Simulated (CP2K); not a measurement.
**CH8AlBOSi (SMILES BCO[SiH2][AlH2]) at PM6**

Aim: the vertical ionisation energy of CH8AlBOSi at PM6, from 2 runs. 

Program for the calculation: CP2K 2026.2.

### Step 1. The molecule

CH8AlBOSi has 13 atoms, charge 0, and is taken as a singlet. SMILES: `BCO[SiH2][AlH2]`. The shape comes from a force field and isn't a relaxed structure. This is one conformer, not always the lowest.

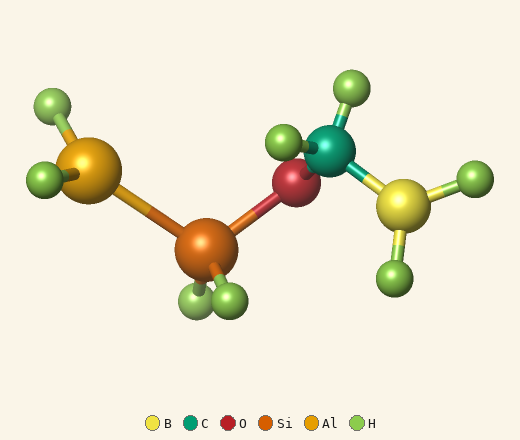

Viewed from a chosen angle; boron yellow, carbon teal, oxygen red, silicon orange, aluminium amber, hydrogen green.

### Step 2. A single-point energy at PM6

Input file job.inp:

```
&GLOBAL
   PROJECT job
   RUN_TYPE ENERGY
   PRINT_LEVEL MEDIUM
&END

&FORCE_EVAL
   METHOD QUICKSTEP
   &DFT
      # Quickstep
      &QS
         METHOD PM6
         EPS_DEFAULT 1.0E-10
         &SE
            &COULOMB
               CUTOFF [angstrom] 50
               RC_RANGE [angstrom] 0
            &END
            &EXCHANGE
               CUTOFF [angstrom] 50
               RC_RANGE [angstrom] 0
            &END
         &END
      &END
      &POISSON
         PERIODIC NONE
         POISSON_SOLVER ANALYTIC
      &END
      # SCF settings
      &SCF
         SCF_GUESS ATOMIC
         EPS_SCF 1.0E-07
         MAX_SCF 40
         &OT
            MINIMIZER DIIS
            PRECONDITIONER FULL_ALL
         &END
         &OUTER_SCF
            EPS_SCF 1.0E-07
            MAX_SCF 10
         &END
      &END
      &PRINT
         &MOMENTS
            PERIODIC F
            REFERENCE COM
            MAX_MOMENT 1
         &END
         &MO_CUBES
            NLUMO 1
            NHOMO -1
            WRITE_CUBE F
         &END
         &HIRSHFELD OFF
         &END
      &END
   &END
   # structure
   &SUBSYS
      # vacuum box
      &CELL
         ABC 18.9 15.8 15.7
         PERIODIC NONE
      &END
      &COORD
         B     -2.239200     0.875700    -0.001300
         C     -1.181300    -0.003600     0.664500
         O     -0.708900    -0.936400    -0.277900
         Si     0.839200    -0.329700    -1.031900
         Al     2.629000    -0.710300     0.361700
         H     -3.402500     0.909700     0.376200
         H     -1.970200     1.641800    -0.900200
         H     -1.633400    -0.547000     1.476800
         H     -0.392700     0.646800     1.193200
         H      0.638800     1.097600    -1.296400
         H      0.967500    -1.064100    -2.268900
         H      3.022300    -2.177900     0.854400
         H      3.451700     0.562700     0.864500
      &END
      &TOPOLOGY
         &CENTER_COORDINATES
         &END
      &END
   &END
&END
```

Launch:

```
$ OMP_NUM_THREADS=1 cp2k.psmp -i job.inp -o job.out
```

Log:

```text
CP2K| version string:                                       CP2K version 2026.2
[...]
 GLOBAL| Method name                                                        CP2K
[...]
 GLOBAL| Run type                                                         ENERGY
[...]
                             - Atoms:                                         13
[...]
                             - Spherical basis functions:                     38
[...]
 Number of electrons:                                                         28
[...]
     1 OT DIIS     0.15E+00    0.0     0.26241458       -19.9142665076 -1.99E+01
[...]
     9 OT DIIS     0.15E+00    0.0     0.00000007       -25.7932437393 -7.22E-12
  *** SCF run converged in     9 steps ***
  Core-core repulsion energy [eV]:                           1694.92466318299080
  Core Hamiltonian energy [eV]:                             -1103.38418881615871
  Two-electron integral energy [eV]:                        -2586.82066132551608
  Electronic energy [eV]:                                   -2396.79451947891675
  Total energy [eV]:                                         -701.86985629592607
  Atomic reference energy [eV]:                               700.43125894473326
  Heat of formation [kcal/mol]:                               -33.17484565646171
[...]
 SE_DIPOLE| Moment [Debye]         -0.97257217      -1.64837466      -0.59532493
 SE_DIPOLE| Derivative [a.u.]       0.00000000       0.00000000       0.00000000
 *** WARNING in qs_scf_post_se.F:140 :: Printing of MO cube files not ***
 *** implemented for Semi-Empirical method.                           ***
 ENERGY| Total FORCE_EVAL ( QS ) energy [hartree]            -25.793243739304273
[...]
```

Run time: 0.52 s. Hardware: 1 thread of Arm Neoverse V2, shared host.

### Step 3. The doublet cation

Input file molecule.inp:

```
&GLOBAL
    PROJECT_NAME molecule
    RUN_TYPE ENERGY
    PRINT_LEVEL MEDIUM
&END GLOBAL

&FORCE_EVAL
    METHOD QS
    &DFT
        CHARGE 1
        MULTIPLICITY 2
        UKS T
        ! Quickstep
        &QS
            METHOD PM6
            EPS_DEFAULT 1.0E-10
            &SE
                &COULOMB
                    CUTOFF [angstrom] 50
                    RC_RANGE [angstrom] 0
                &END COULOMB
                &EXCHANGE
                    CUTOFF [angstrom] 50
                    RC_RANGE [angstrom] 0
                &END EXCHANGE
            &END SE
        &END QS
        &POISSON
            PERIODIC NONE
            POISSON_SOLVER ANALYTIC
        &END POISSON
        &SCF
            SCF_GUESS ATOMIC
            EPS_SCF 1.0E-07
            MAX_SCF 150
            ADDED_MOS 2
            &DIAGONALIZATION
                ALGORITHM STANDARD
            &END DIAGONALIZATION
            &MIXING
                METHOD DIRECT_P_MIXING
                ALPHA 0.4
            &END MIXING
        &END SCF
        ! extra output
        &PRINT
            &MOMENTS
                PERIODIC F
                REFERENCE COM
                MAX_MOMENT 1
            &END MOMENTS
            &MO ON
                ENERGIES T
                OCCUPATION_NUMBERS T
                NDIGITS 6
                &EACH
                    QS_SCF 0
                &END EACH
                ADD_LAST NUMERIC
            &END MO
            &HIRSHFELD OFF
            &END HIRSHFELD
        &END PRINT
    &END DFT
    &SUBSYS
        &CELL
            ABC [angstrom] 18.9 15.8 15.7
            PERIODIC NONE
        &END CELL
        &COORD
            B     -2.239200     0.875700    -0.001300
            C     -1.181300    -0.003600     0.664500
            O     -0.708900    -0.936400    -0.277900
            Si     0.839200    -0.329700    -1.031900
            Al     2.629000    -0.710300     0.361700
            H     -3.402500     0.909700     0.376200
            H     -1.970200     1.641800    -0.900200
            H     -1.633400    -0.547000     1.476800
            H     -0.392700     0.646800     1.193200
            H      0.638800     1.097600    -1.296400
            H      0.967500    -1.064100    -2.268900
            H      3.022300    -2.177900     0.854400
            H      3.451700     0.562700     0.864500
        &END COORD
        &TOPOLOGY
            &CENTER_COORDINATES
            &END CENTER_COORDINATES
        &END TOPOLOGY
    &END SUBSYS
&END FORCE_EVAL
```

Launch:

```
$ OMP_NUM_THREADS=1 cp2k.psmp molecule.inp > molecule.out
```

Log:

```text
CP2K| version string:                                       CP2K version 2026.2
[...]
 GLOBAL| Method name                                                        CP2K
[...]
 GLOBAL| Run type                                                         ENERGY
[...]
                             - Atoms:                                         13
[...]
                             - Spherical basis functions:                     38
[...]
 Number of electrons:                                                         14
[...]
     1 P_Mix/Diag. 0.40E+00    0.0     0.42689493       -19.0480326113 -1.90E+01
[...]
    48 DIIS/Diag.  0.51E-07    0.0     0.00000010       -25.4484332720 -2.77E-13
  *** SCF run converged in    48 steps ***
  Core-core repulsion energy [eV]:                           1694.92466318299080
  Core Hamiltonian energy [eV]:                             -1066.58611110291577
  Two-electron integral energy [eV]:                        -2641.65127678689942
  Electronic energy [eV]:                                   -2387.41174949636525
  Total energy [eV]:                                         -692.48708631337456
  Atomic reference energy [eV]:                               700.43125894473326
  Heat of formation [kcal/mol]:                               183.19698746497278
[...]
 SE_DIPOLE| Moment [Debye]          2.07487694      -1.69156135      -0.76826341
 SE_DIPOLE| Derivative [a.u.]       0.00000000       0.00000000       0.00000000
 ENERGY| Total FORCE_EVAL ( QS ) energy [hartree]            -25.448433272037619
[...]
```

It took 0.34 s on 1 thread of Arm Neoverse V2, shared host.

### Step 4. Results

At PM6:

```
                                          quantity           value
                   singlet CH8AlBOSi: total energy    -25.79324 Eh
                  singlet CH8AlBOSi: dipole moment          2.00 D
              singlet CH8AlBOSi: heat of formation  -33.2 kcal/mol
                      doublet cation: total energy    -25.44843 Eh
doublet cation: HOMO energy (highest over α and β)       -14.09 eV
 doublet cation: LUMO energy (lowest over α and β)        -8.85 eV
                 doublet cation: heat of formation  183.2 kcal/mol
vertical ionisation energy (to the doublet cation)        9.383 eV
```

In words: The vertical ionisation energy comes to 9.38 eV (905 kJ/mol).
